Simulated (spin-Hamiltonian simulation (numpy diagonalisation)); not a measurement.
# EPR spectrum of an O⁻ hole

The curve is the simulated first-derivative EPR signal of a hole on one oxygen ion (O⁻) in a powder at 9.6 GHz. The parameters are chosen ones, not those of a real sample.

Parameters: spin S = 1/2; g⊥ = 2.0210 and g∥ = 2.0018; A⊥(¹⁷O) = 36.4 MHz and A∥(¹⁷O) = −303 MHz for the 0.04 % of O atoms that are ¹⁷O; line width 0.34 mT from peak to peak.

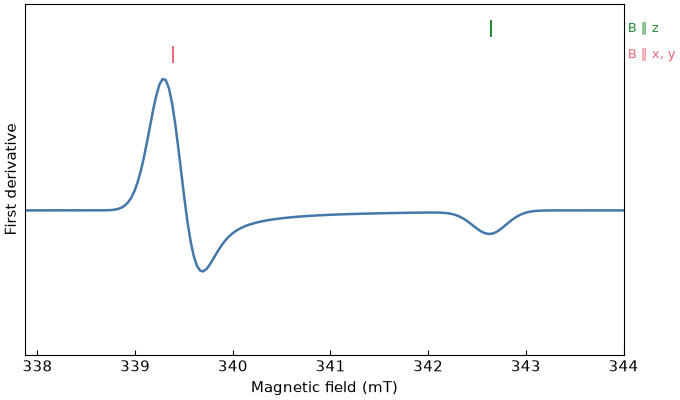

The marks above the curve show where single crystallites absorb with the field along the named axis, hyperfine splitting left out.

**Where does the main signal, that of atoms without a nuclear spin, begin and end, and which g values belong to these fields?** Apart from the line width, near 339.4 and 342.6 mT. With g = hν/(μ_B B) = 71.448 × ν (GHz) / B (mT) these are g = 2.021 and 2.002.
